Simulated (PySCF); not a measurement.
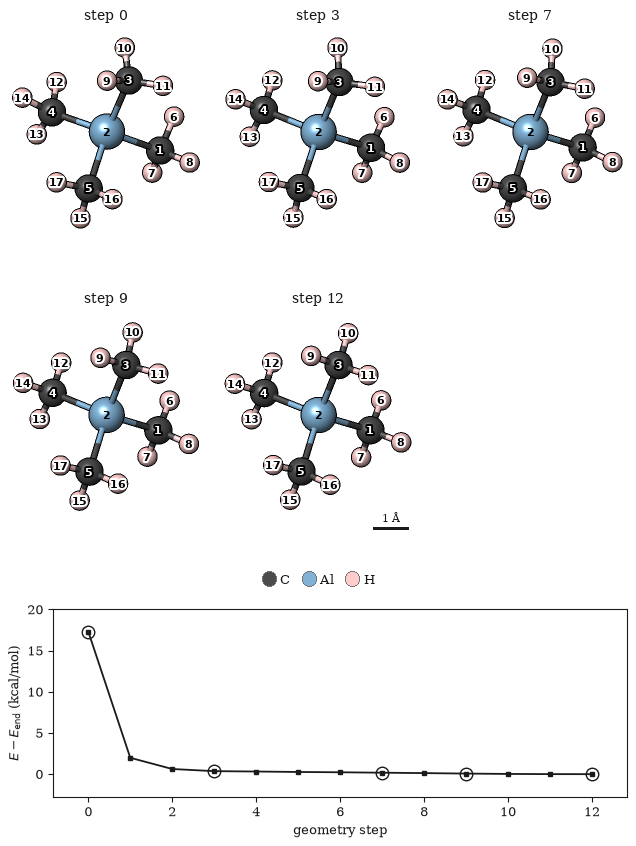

Frames of a relaxation of C4H12Al (charge −1), marked on the history of the run. A ball-and-stick model, seen at a tilt.

The start comes from GFN2-xTB. Its atoms were then displaced at random by about 0.03 Å.

These are results of PBE0-D3(BJ)/def2-SVP geometry optimisation, gas phase (PySCF), not measurements. 

Describe the path.

Over 12 geometry steps the energy falls by 17.3 kcal/mol. The atom that moves furthest after the best rigid fit is H11 (0.44 Å). Largest moves by element: H 0.44 Å, C 0.11 Å, Al 0.04 Å. Some distances before and after: C1–H6 1.189 → 1.107 Å, C1–H7 1.029 → 1.107 Å, Al2–C4 1.962 → 2.034 Å, C3–H10 1.044 → 1.107 Å. Bond angles that change, for instance: H12–C4–H13 94.4° → 106.5°, H12–C4–H14 96.6° → 106.5°, Al2–C4–H13 120.2° → 112.3°. Among other motions, groups turn about Al2–C3 by about 25°. From step 0 to 3: H12 moves most (0.12 Å), energy −16.9 kcal/mol. From step 3 to 7: H11 moves most (0.15 Å), energy −0.19 kcal/mol. From step 7 to 9: H atoms move most (0.14 Å), energy −0.11 kcal/mol. From step 9 to 12: H atoms move most (0.11 Å), energy −0.07 kcal/mol.

```json
{"step": "0", "E − E(0), kcal/mol": "0.00"}
{"step": "1", "E − E(0), kcal/mol": "-15.33"}
{"step": "2", "E − E(0), kcal/mol": "-16.69"}
{"step": "3", "E − E(0), kcal/mol": "-16.95"}
{"step": "4", "E − E(0), kcal/mol": "-16.99"}
{"step": "5", "E − E(0), kcal/mol": "-17.05"}
{"step": "6", "E − E(0), kcal/mol": "-17.09"}
{"step": "7", "E − E(0), kcal/mol": "-17.14"}
{"step": "8", "E − E(0), kcal/mol": "-17.19"}
{"step": "9", "E − E(0), kcal/mol": "-17.24"}
{"step": "10", "E − E(0), kcal/mol": "-17.29"}
{"step": "11", "E − E(0), kcal/mol": "-17.31"}
{"step": "12", "E − E(0), kcal/mol": "-17.32"}
```

Limits of the set-up: the basis has no diffuse functions, which an anion needs.

Run time: the PBE0-D3(BJ)/def2-SVP geometry optimisation behind this (17 atoms in its input) took 1.8 min on one thread of Intel Xeon Platinum 8259CL, with a peak memory of 0.58 GiB. The host was shared with other jobs, which can slow a run.
